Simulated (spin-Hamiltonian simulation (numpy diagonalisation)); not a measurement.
# Two EPR spectra of a boron centre

Both are simulated powder spectra of a spin-1/2 centre with a boron nucleus at 9.6 GHz, from spin Hamiltonians that differ in one respect. Spectrum 1 has spin S = 1/2; g = 2.0271, 2.0265 and 2.0249 along x, y and z; A⊥(¹¹B) = 6.76 MHz and A∥(¹¹B) = 72.6 MHz.

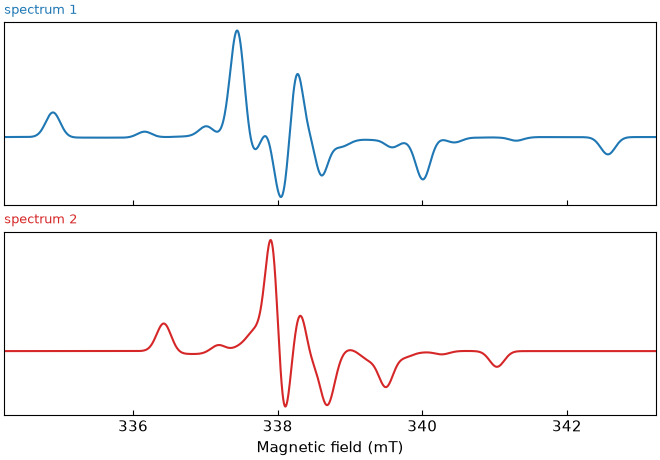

**Which parameter differs in spectrum 2?**

The hyperfine coupling to ¹¹B was multiplied by 0.60: A⊥(¹¹B) = 6.76 MHz and A∥(¹¹B) = 72.6 MHz before, A⊥(¹¹B) = 4.06 MHz and A∥(¹¹B) = 43.6 MHz after. The splitting of the lines changes in the same proportion, while their centre stays near the field that g sets.
